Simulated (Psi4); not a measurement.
# CH3IMg (MgMeI): CCSD/def2-SVPD (core potential)

Aim: the energy change on altering one bond length of CH3IMg (MgMeI) at CCSD/def2-SVPD (core potential), from 2 runs. Input form: an ASE script.

Program for the calculation: Psi4 1.11.

1 further run of the same task is left out (set aside as unsound or not needed).

### 1 The molecule

CH3IMg: 6 atoms, total charge 0, spin state singlet. As SMILES, `[CH3][Mg][I]`. Geometry: a GFN2-xTB relaxation, a rough one for these elements and not checked as a minimum.

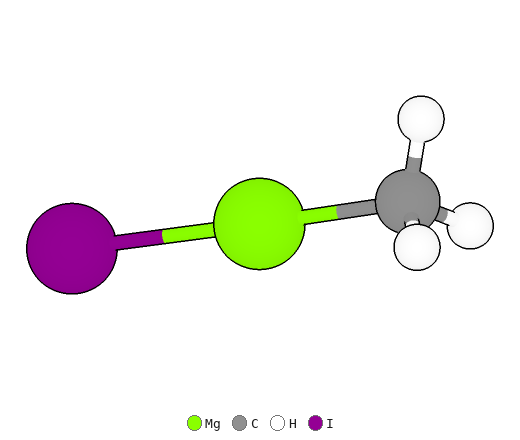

Viewed from a chosen angle; magnesium green, carbon grey, hydrogen white, iodine purple.

### 2 A single-point energy at CCSD/def2-SVPD (core potential)

Input file ch3img.xyz:

```xyz
6
CH3IMg
Mg    -0.016250     0.014260    -1.143670
C      0.001480    -0.001140     0.930970
H     -0.439180     0.905320     1.341500
H      1.016400    -0.073900     1.315890
H     -0.559330    -0.844360     1.327790
I     -0.003120    -0.000170    -3.772480
```

Input file run_ase.py:

```python
import numpy as np
from ase.calculators.psi4 import Psi4
from ase.io import read

mol = read('ch3img.xyz')
calc = Psi4(atoms=mol, method='ccsd', basis='def2-SVPD', memory='1600MB', num_threads=1, charge=0, multiplicity=1, label='psi4-calc')
calc.psi4.set_options({'puream': True, 'e_convergence': 1e-09, 'd_convergence': 1e-08, 'scf_type': 'pk', 'num_frozen_docc': 6})
mol.calc = calc

print(f'energy: {mol.get_potential_energy():.6f} eV')
```

Started as:

```console
python run_ase.py
```

psi4-calc.dat:

```text
[...]
    !!!  WARNING: ECP capability is in beta. Please check occupations closely.  !!!
[...]
  Running in c1 symmetry.
[...]
  Nuclear repulsion =  120.050717587776987
[...]
  Multiplicity = 1
[...]
  Nalpha       = 23
  Nbeta        = 23
[...]
    Number of basis functions: 100
[...]
   @RHF iter   1:  -535.49575409718295   -2.90540e+00   7.67394e-03 DIIS/ADIIS
[...]
   @RHF iter  11:  -535.85084556689912   -1.67120e-11   5.53576e-09 DIIS
[...]
    Orbital Energies [Eh]
    ---------------------
    Doubly Occupied:
       1A    -49.070556     2A    -11.198611     3A     -7.705601
       4A     -5.556968     5A     -5.552477     6A     -5.552477
       7A     -3.814046     8A     -2.335468     9A     -2.335467
      10A     -2.334372    11A     -2.251217    12A     -2.249299
      13A     -2.249299    14A     -2.244855    15A     -2.244855
      16A     -0.896898    17A     -0.856799    18A     -0.534919
      19A     -0.534699    20A     -0.419050    21A     -0.375458
      22A     -0.358891    23A     -0.358890
[...]
  @RHF Final Energy:  -535.85084556689912
   => Energetics <=
    Nuclear Repulsion Energy =            120.0507175877769868
    One-Electron Energy =               -1089.7407843222754309
    Two-Electron Energy =                 433.8392211675994190
    Total Energy =                       -535.8508455668991246
[...]
 Multipole Moments:
 ------------------------------------------------------------------------------------
     Multipole            Electronic (a.u.)      Nuclear  (a.u.)        Total (a.u.)
 ------------------------------------------------------------------------------------
 L = 1.  Multiply by 2.5417464519 to convert [e a0] to [Debye]
 Dipole X            :          0.0505554           -0.0724047           -0.0218494
 Dipole Y            :         -0.1016719            0.1240639            0.0223920
 Dipole Z            :        -70.2485608           71.1729529            0.9243921
 Magnitude           :                                                    0.9249214
[...]
      * MP2 total energy                      = -536.172509810610336
[...]
      * CCSD total energy                     = -536.199568960942315
```

On the terminal:

```text
energy: -14590.733457 eV
```

It took 33 s on 1 thread of Intel Xeon 6975P-C (Granite Rapids), shared host; peak memory 0.81 GiB.

### 3 The distorted shape

Input file run_ase.py:

```python
import numpy as np
from ase.calculators.psi4 import Psi4
from ase import Atoms

atoms = Atoms(['Mg', 'C', 'H', 'H', 'H', 'I'], positions=[
    [-0.523667, 0.050637, -1.336114],
    [-0.505937, 0.035237, 0.738526],
    [-0.946597, 0.941697, 1.149056],
    [1.016400, -0.073900, 1.315890],
    [-1.066747, -0.807983, 1.135346],
    [-0.510537, 0.036207, -3.964924],
])
calc = Psi4(atoms=atoms, method='ccsd', basis='def2-SVPD', memory='1600MB', num_threads=1, charge=0, multiplicity=1, label='ch3img')
calc.psi4.set_options({'puream': True, 'e_convergence': 1e-09, 'd_convergence': 1e-08, 'scf_type': 'pk', 'num_frozen_docc': 6})
atoms.calc = calc

print(f'energy: {atoms.get_potential_energy():.6f} eV')
```

Started as:

```console
python run_ase.py
```

ch3img.dat:

```text
[...]
    !!!  WARNING: ECP capability is in beta. Please check occupations closely.  !!!
[...]
  Running in c1 symmetry.
[...]
  Nuclear repulsion =  118.498997653445485
[...]
  Multiplicity = 1
[...]
  Nalpha       = 23
  Nbeta        = 23
[...]
    Number of basis functions: 100
[...]
   @RHF iter   1:  -535.40144754086623   -3.10597e+00   7.66276e-03 ADIIS/DIIS
[...]
   @RHF iter  12:  -535.77258157333165   -8.29914e-12   5.08346e-09 DIIS
[...]
    Orbital Energies [Eh]
    ---------------------
    Doubly Occupied:
       1A    -49.079119     2A    -11.250404     3A     -7.708781
       4A     -5.560235     5A     -5.555612     6A     -5.555598
       7A     -3.821791     8A     -2.343456     9A     -2.343444
      10A     -2.342274    11A     -2.254490    12A     -2.252527
      13A     -2.252514    14A     -2.247930    15A     -2.247930
      16A     -0.872813    17A     -0.859625    18A     -0.550525
      19A     -0.453190    20A     -0.414952    21A     -0.376861
      22A     -0.361707    23A     -0.361588
[...]
  @RHF Final Energy:  -535.77258157333165
   => Energetics <=
    Nuclear Repulsion Energy =            118.4989976534454854
    One-Electron Energy =               -1086.4084212179016049
    Two-Electron Energy =                 432.1368419911244700
    Total Energy =                       -535.7725815733316495
[...]
 Multipole Moments:
 ------------------------------------------------------------------------------------
     Multipole            Electronic (a.u.)      Nuclear  (a.u.)        Total (a.u.)
 ------------------------------------------------------------------------------------
 L = 1.  Multiply by 2.5417464519 to convert [e a0] to [Debye]
 Dipole X            :         -0.9428988            0.6185413           -0.3243576
 Dipole Y            :         -0.0300493            0.0745296            0.0444803
 Dipole Z            :        -70.7033841           71.4350025            0.7316183
 Magnitude           :                                                    0.8015309
[...]
      * MP2 total energy                      = -536.098800013710729
[...]
      * CCSD total energy                     = -536.129958107846392
```

Standard output:

```text
energy: -14588.839249 eV
```

Wall time 34 s (1 thread of Intel Xeon 6975P-C (Granite Rapids), shared host); peak memory 0.81 GiB.

### 4 What came out

Level: CCSD/def2-SVPD (core potential), 6 core orbitals frozen.

```
                                                         quantity          value
                                        first shape: total energy  -536.19957 Eh
                 first shape: HOMO energy (Hartree–Fock orbitals)       -9.77 eV
                 first shape: LUMO energy (Hartree–Fock orbitals)        0.82 eV
               first shape: HOMO–LUMO gap (Hartree–Fock orbitals)       10.59 eV
         first shape: correlation energy (6 core orbitals frozen)     -348.7 mEh
                                       first shape: T1 diagnostic          0.008
                                    distorted shape: total energy  -536.12996 Eh
             distorted shape: HOMO energy (Hartree–Fock orbitals)       -9.84 eV
             distorted shape: LUMO energy (Hartree–Fock orbitals)        0.59 eV
           distorted shape: HOMO–LUMO gap (Hartree–Fock orbitals)       10.43 eV
     distorted shape: correlation energy (6 core orbitals frozen)     -357.4 mEh
                                   distorted shape: T1 diagnostic          0.010
energy change with the C2–H4 bond stretched from 1.088 to 1.632 Å       1.894 eV
```

**Reading.** With the C2–H4 bond stretched from 1.088 to 1.632 Å the energy rises by 1.89 eV (183 kJ/mol). The first shape isn't relaxed at this level, so the change isn't measured from a minimum.
